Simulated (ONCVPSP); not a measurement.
# Gallium: generating and testing an ONCV potential

Task: generate the file, and judge it by its errors in other configurations, its logarithmic derivatives, its ghosts and its cutoff.

The numbers are computed with ONCVPSP 4.0.1.1 (patched build) (PBEsol, scalar-relativistic, spin-unpolarised reference atom).

## 1. The atom and the settings

The settings as typed:

* element: gallium (Ga, Z = 31)
* type: optimised norm-conserving Vanderbilt (ONCV)
* frozen core: [Ar]
* valence charge: 13
* reference configuration: 3d10 4s2 4p1
* partial waves: 4s: rc 1.55 bohr, ncon 4, nbas 7, qcut 4.7 1/bohr, 2 projectors, debl 2.4 Ha; 4p: rc 2.40 bohr, ncon 3, nbas 7, qcut 4 1/bohr, 2 projectors, debl 3.2 Ha; 3d: rc 0.80 bohr, ncon 4, nbas 9, qcut 15.4 1/bohr, 2 projectors, debl 3.3 Ha
* local potential: polynomial inside 0.65 bohr (lpopt 5, dvloc0 1 Ha)
* core correction: Teter function, fcfact 1.75, rcfact 1.55

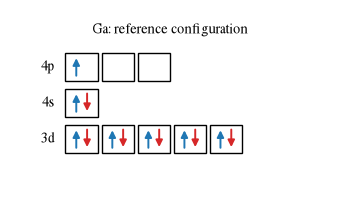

The outer shells as boxes. The arrows follow Hund's rule for the drawing; the calculation itself is spin-unpolarised.

An earlier all-electron run gives the scale for the radii.

All-electron outer shells of the reference configuration (PBEsol, scalar-relativistic, ld1.x):

| shell | level (eV) | outermost node (bohr) | outermost maximum (bohr) |
| --- | --- | --- | --- |
| 3s | -147.78 | 0.27 | 0.56 |
| 3p | -98.68 | 0.24 | 0.56 |
| 3d | -19.16 | – | 0.53 |
| 4s | -8.96 | 0.81 | 1.90 |
| 4p | -2.57 | 0.87 | 2.53 |

## 2. The generation run

Contents of Ga.dat:

```
# ATOM AND REFERENCE CONFIGURATION
# atsym  z   nc   nv     iexc    psfile
  Ga 31.00    5    3  -116133      upf
#
#   n    l    f
    1    0    2.00
    2    0    2.00
    2    1    6.00
    3    0    2.00
    3    1    6.00
    3    2   10.00
    4    0    2.00
    4    1    1.00
#
# PSEUDOPOTENTIAL AND OPTIMIZATION
# lmax
    2
#
#   l,   rc,      ep,       ncon, nbas, qcut
    0    1.55    0.00    4    7    4.70
    1    2.40    0.00    3    7    4.00
    2    0.80    0.00    4    9   15.40
#
# LOCAL POTENTIAL
# lloc, lpopt,  rc(5),   dvloc0
    4    5    0.65    1.00
#
# VANDERBILT-KLEINMAN-BYLANDER PROJECTORs
# l, nproj, debl
    0    2    2.40
    1    2    3.20
    2    2    3.30
#
# MODEL CORE CHARGE
# icmod, fcfact, rcfact
    3    1.75    1.55
#
# LOG DERIVATIVE ANALYSIS
# epsh1, epsh2, depsh
   -2.00    5.00    0.02
#
# OUTPUT GRID
# rlmax, drl
    6.00    0.01
#
# TEST CONFIGURATIONS
# ncnf
    4
# nvcnf
#   n    l    f
    3
    3    2   10.00
    4    0    2.00
    4    1    0.00
#
    3
    3    2   10.00
    4    0    1.00
    4    1    0.00
#
    3
    3    2   10.00
    4    0    0.00
    4    1    0.00
#
    3
    3    2   10.00
    4    0    0.00
    4    1    3.00
#
```

Run with:

```sh
oncvpsp.x < Ga.dat > Ga.out
```

Output in Ga.out (without the consistency checks and plot data):

```text
ONCVPSP  (Optimized Norm-Conservinng Vanderbilt PSeudopotential)
scalar-relativistic version 4.0.1.1, modified

#   n    l    f        energy (Ha)
    1    0    2.00    -3.7561965E+02
    2    0    2.00    -4.6348649E+01
    2    1    6.00    -4.0359209E+01
    3    0    2.00    -5.4307204E+00
    3    1    6.00    -3.6264969E+00
    3    2   10.00    -7.0419174E-01
    4    0    2.00    -3.2937413E-01
    4    1    1.00    -9.4479440E-02

Reference configufation results
  iterations    32
  all-electron total energy (Ha)   -1.94245904D+03

Begin loop to  construct optimized pseudo wave functions
and semi-local pseudopoentials for all angular momenta

   Wellstate for l =  0  n =  6
     eigenvalue =   2.0706
     asymptotic potential =   2.5706
     half-point radius =  3.8720

Calculating optimized projector #   1

 for l=   0

    Fraction of norm inside rc  0.181891
    Optimizing pswf for qcut=   4.70 a_B^-1,  ecut=  11.05 Ha
    Residual kinetic energy error=  3.11D-04 Ha

    Energy error per electron        Cutoff
         Ha          eV             Ha
         0.01000     0.27211        4.88
         0.00100     0.02721        7.40
         0.00010     0.00272       41.87
         0.00001     0.00027       54.01

Calculating optimized projector #   2

 for l=   0

    Fraction of norm inside rc  0.097482
    Optimizing pswf for qcut=   4.70 a_B^-1,  ecut=  11.05 Ha
    Residual kinetic energy error=  3.81D-03 Ha

    Energy error per electron        Cutoff
         Ha          eV             Ha
         0.01000     0.27211        9.27
         0.00100     0.02721       13.65
         0.00010     0.00272       40.35
         0.00001     0.00027       71.42

   Wellstate for l =  1  n =  7
     eigenvalue =   3.1055
     asymptotic potential =   3.6055
     half-point radius =  4.5864

Calculating optimized projector #   1

 for l=   1

    Fraction of norm inside rc  0.287300
    Optimizing pswf for qcut=   4.01 a_B^-1,  ecut=   8.03 Ha
    Residual kinetic energy error=  7.98D-06 Ha

    Energy error per electron        Cutoff
         Ha          eV             Ha
         0.01000     0.27211        1.34
         0.00100     0.02721        2.41
         0.00010     0.00272        5.81
         0.00001     0.00027        7.83

Calculating optimized projector #   2

 for l=   1

    Fraction of norm inside rc  0.148678
    Optimizing pswf for qcut=   4.01 a_B^-1,  ecut=   8.03 Ha
    Residual kinetic energy error=  1.84D-03 Ha

    Energy error per electron        Cutoff
         Ha          eV             Ha
         0.01000     0.27211        6.64
         0.00100     0.02721        8.97
         0.00010     0.00272       33.00
         0.00001     0.00027       50.30

   Wellstate for l =  2  n =  5
     eigenvalue =   2.5958
     asymptotic potential =   3.0958
     half-point radius =  2.9056

Calculating optimized projector #   1

 for l=   2

    Fraction of norm inside rc  0.592577
    Optimizing pswf for qcut=  15.39 a_B^-1,  ecut= 118.38 Ha
    Residual kinetic energy error=  9.47D-04 Ha

    Energy error per electron        Cutoff
         Ha          eV             Ha
         0.01000     0.27211       99.73
         0.00100     0.02721      118.09
         0.00010     0.00272      436.59
         0.00001     0.00027      521.62

Calculating optimized projector #   2

 for l=   2

    Fraction of norm inside rc  0.046746
    Optimizing pswf for qcut=  15.39 a_B^-1,  ecut= 118.38 Ha
    Residual kinetic energy error=  3.24D-04 Ha

    Energy error per electron        Cutoff
         Ha          eV             Ha
         0.01000     0.27211       88.81
         0.00100     0.02721      109.62
         0.00010     0.00272      153.54
         0.00001     0.00027      332.90

Construct Vanderbilt / Kleinmman-Bylander projectors

B matrix Hermiticity error, ll=   0
   1   2   -1.1780E-04

  Orthonormal projector coefficients  2.1387E+01  6.0381E+00

B matrix Hermiticity error, ll=   1
   1   2    7.3495E-05

  Orthonormal projector coefficients  8.1180E+00  5.1925E-01

B matrix Hermiticity error, ll=   2
   1   2   -4.6394E-04

  Orthonormal projector coefficients -1.7087E+01 -6.1223E+00

Model core correction analysis
  based on d2Exc/dn_idn_j

d2excae - all-electron derivatives

   -3.043060D-02   -6.147932D-03   -2.484510D-03
   -6.147153D-03   -3.283828D-02   -2.472083D-02
   -2.484224D-03   -2.471605D-02   -2.958694D-02

d2excps - pseudofunction derivatives with no core correction

   -4.977351D-02   -6.576332D-03   -2.603797D-03
   -6.575474D-03   -3.344009D-02   -2.481393D-02
   -2.603535D-03   -2.480945D-02   -2.953490D-02

rms 2nd derivative error    6.454337E-03

rmatch, rhocmatch    0.7888   14.9860

Teter function model core charge with specified parameters

d2excps - pseudofunction derivatives with core correction

   -4.113978D-02   -6.186102D-03   -2.479341D-03
   -6.185314D-03   -3.330760D-02   -2.478416D-02
   -2.479074D-03   -2.477945D-02   -2.953059D-02

rms 2nd derivative error    3.573374E-03

Pseudoatom total energy  -77.224914

Diagnostic tests using Vanderbilt-Kleinman-Bylander pseudopotentials
  1 or more projectors used as specified by nproj input data

   l    rcore       rmatch      e in        delta e   norm test  slope test

   0   1.5507269   1.5978104  -0.3293741   0.0000001   1.0000373   1.0000282
run_diag: lschvkbbe ERROR   2   1   0  60  2.07062586E+00  1.81356328E+00
   0   1.5507269   1.5978104   2.0706259  -0.2570626   0.1054757   0.1376222

   1   2.4142704   2.4875728  -0.0944794   0.0000061   1.0000172   0.9985536
   1   2.4142704   2.4875728   3.1055206   0.0002013   1.0000845   1.0000845

   2   0.8030775   0.8274607  -0.7041917  -0.0000066   1.0001978   1.0002021
   2   0.8030775   0.8274607   2.5958083  -0.0000395   1.0005422   1.0005422

 Testing for bound ghosts
   n   l    E NL Schr. Eq   E Basis Diag.   E Cutoff

       0                       -4.219641     77.21  WARNING - GHOST(-)
   1   0       -0.329374       -0.304347     77.21

   2   1       -0.094473       -0.085731     37.86

   3   2       -0.704198       -0.676281    686.58

 Testing for highly-localized positive-energy ghosts
       l    <radius>/rc     E Basis Diag.   E Cutoff

       0        0.721189       16.220121     77.21  WARNING - GHOST(+)

       1        0.272692        0.652673     37.86  WARNING - GHOST(+)

Test configuration 0

   n   l     f        eae           eps        diff
   1   0  2.0000 -375.61965393
   2   0  2.0000  -46.34864928
   2   1  6.0000  -40.35920948
   3   0  2.0000   -5.43072042
   3   1  6.0000   -3.62649692
   3   2 10.0000   -0.70419174   -0.70419829   -6.56D-06
   4   0  2.0000   -0.32937413   -0.32937407    5.42D-08
   4   1  1.0000   -0.09447944   -0.09447338    6.06D-06

    Total energies and differences
      AE_ref= -1.94245904D+03  AE_tst= -1.94245904D+03  dif=  0.00D+00
      PS_ref= -7.72249145D+01  PS_tst= -7.72249145D+01  dif=  3.27D-13
      PSP excitation error= -3.27D-13

Test configuration 1

   n   l     f        eae           eps        diff
   1   0  2.0000 -375.92733777
   2   0  2.0000  -46.65355864
   2   1  6.0000  -40.66447422
   3   0  2.0000   -5.73608184
   3   1  6.0000   -3.93199529
   3   2 10.0000   -1.00907077   -1.00822569    8.45D-04
   4   0  2.0000   -0.60131681   -0.60158513   -2.68D-04

    Total energies and differences
      AE_ref= -1.94245904D+03  AE_tst= -1.94225032D+03  dif=  2.09D-01
      PS_ref= -7.72249145D+01  PS_tst= -7.70161096D+01  dif=  2.09D-01
      PSP excitation error= -7.74D-05

Test configuration 2

   n   l     f        eae           eps        diff
   1   0  2.0000 -376.37605627
   2   0  2.0000  -47.09223196
   2   1  6.0000  -41.10399110
   3   0  2.0000   -6.17882276
   3   1  6.0000   -4.37474556
   3   2 10.0000   -1.44746884   -1.44320724    4.26D-03
   4   0  1.0000   -0.95668758   -0.95737586   -6.88D-04

    Total energies and differences
      AE_ref= -1.94245904D+03  AE_tst= -1.94147356D+03  dif=  9.85D-01
      PS_ref= -7.72249145D+01  PS_tst= -7.62387788D+01  dif=  9.86D-01
      PSP excitation error= -6.54D-04

Test configuration 3

psatom: WARNING lschvkbb convergence error n,l,iter=   2   1   4
ea(ii),et,emin,emax -1.028477E-01 -1.131324E-01 -1.131324E-01 -1.131324E-01
run_config: WARNING for fully non-local PS atom, stg. 1
 WARNING no output for configuration 4

Test configuration 4

   n   l     f        eae           eps        diff
   1   0  2.0000 -375.75606837
   2   0  2.0000  -46.47847986
   2   1  6.0000  -40.48924072
   3   0  2.0000   -5.56664160
   3   1  6.0000   -3.76227330
   3   2 10.0000   -0.83584372   -0.83257688    3.27D-03
   4   1  3.0000   -0.14787032   -0.14781114    5.92D-05

    Total energies and differences
      AE_ref= -1.94245904D+03  AE_tst= -1.94196695D+03  dif=  4.92D-01
      PS_ref= -7.72249145D+01  PS_tst= -7.67331578D+01  dif=  4.92D-01
      PSP excitation error=  3.39D-04
```

It took 4.9 s on 1 thread of Neoverse-V1, shared host.

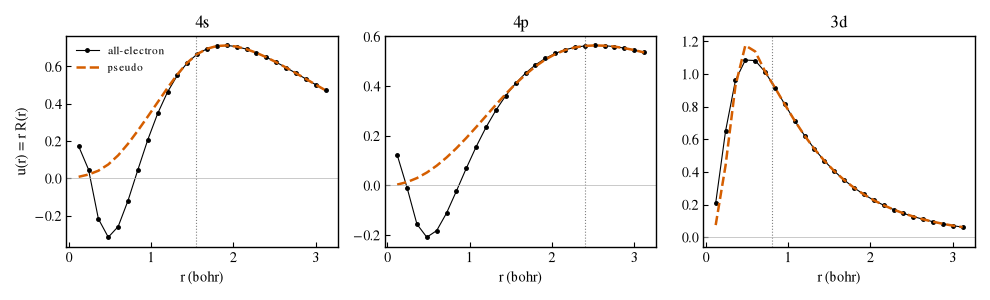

Bound waves of the atom and their pseudo partners (4s, 4p, 3d), with the matching radii dotted. The curves join 26 sampled radii, too few to resolve the innermost nodes.

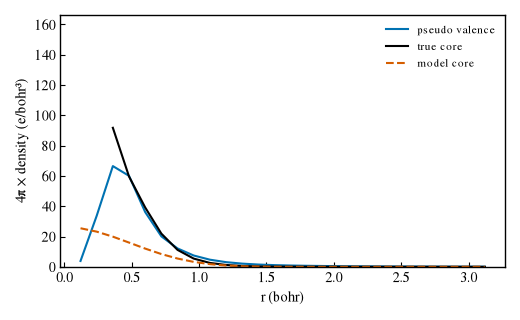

Valence density, true core and model core. The true core is left out near the nucleus, where the program caps it.

## 3. Transferability, from the output's test configurations

1 test gave no usable energy difference (3d10 4s0 4p0).

Excitation and ionisation energies from 3d10 4s2 4p1, with the error of the potential.

| valence configuration | charge | ΔE all-electron (eV) | error AE − PS (meV) |
| --- | --- | --- | --- |
| 3d10 4s2 4p0 | +1 | 5.680 | -2.1 |
| 3d10 4s1 4p0 | +2 | 26.816 | -18 |
| 3d10 4s0 4p3 | 0 | 13.391 | +9.2 |

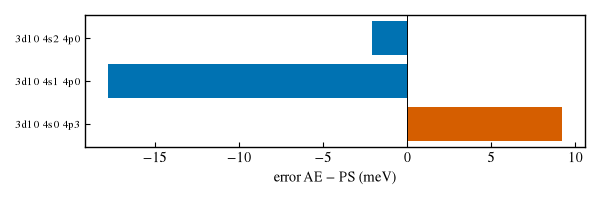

Error of the potential in each test configuration.

## 4. Logarithmic derivatives

Taken from the files of the generation run. The phase is arctan(r·R′/R) of the radial function R, unwrapped, with energies in Ha. A pole is an energy at which the radial function vanishes at the test radius. The pseudo phase is shifted by a multiple of π to meet the all-electron one at the reference energy. Levels narrower than the energy grid can be missing from the poles. The last column is the largest difference on the grid between −0.5 and +0.5 Ha.

| channel | radius (bohr) | reference (Ha) | poles AE | poles PS | window around the reference with phases within 0.05 rad (Ha) | largest difference near zero (rad) |
| --- | --- | --- | --- | --- | --- | --- |
| s | 1.57 | -0.33 | 3.90 | 3.91 | the whole range | 0.000 |
| p | 2.44 | -0.09 | 0.98 | 0.64, 1.00 | below 0.6 | 0.003 |
| d | 0.81 | -0.70 | 3.15 | 3.15 | the whole range | 0.000 |

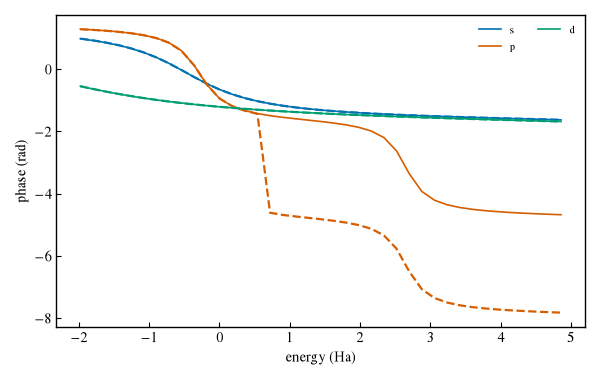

Phases by channel: all-electron solid, pseudo dashed.

## 5. Convergence and ghost test

Read off the output, the cutoffs (Ha) at which the residual kinetic energy of the hardest occupied pseudo-wave falls to 1 and 0.1 mHa per electron: 118 Ha and 437 Ha.

The program's own ghost test: GHOST(-) flagged for s at -114.8 eV; GHOST(+) flagged for s at 441.4 eV, p at 17.8 eV.

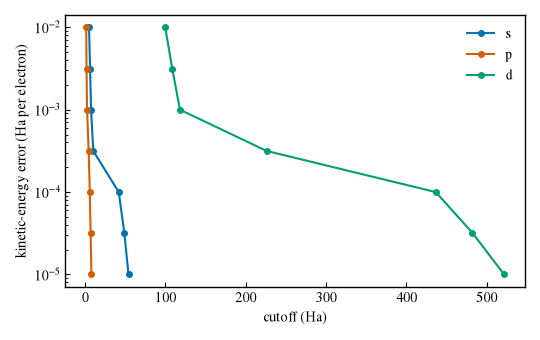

Convergence profile of the first projector's wave in each channel.

## 6. What came out

| quantity | value |
| --- | --- |
| cutoffs for 1 and 0.1 mHa per electron, occupied waves | 118 Ha and 437 Ha |
| bound ghosts | s at -114.82 eV |
| GHOST(+) flags | s at 441 eV, p at 18 eV |
| largest test error (AE − PS) | -18 meV, for 3d10 4s1 4p0 (1 test unsolved) |
| largest phase difference near zero energy, channels read | 0.003 rad |
| rms error of d²Exc/dn², without and with the model core | 6.45 and 3.57 mHa |

A bound ghost (s) makes it unfit for use: electrons can fall into a state that the atom doesn't have. The worst unpolarised test, 3d10 4s1 4p0, is off by 18 meV on 26.8 eV; by total energies transferability rates as good where solved. Atomic tests can pass in spite of a ghost, since they solve only for the levels asked. Of the tests 1 gave no usable energy difference, which is a warning in itself. The potential is very hard: the looser tolerance needs 118 Ha. The tighter tolerance needs 437 Ha, and converged work needs a cutoff nearer that. At the looser tolerance the 3d wave is the slowest; 4s needs 7 Ha. Near zero energy the phases of the channels with partial waves agree within 0.003 rad. The program also flags highly localised states, GHOST(+) (s, p).
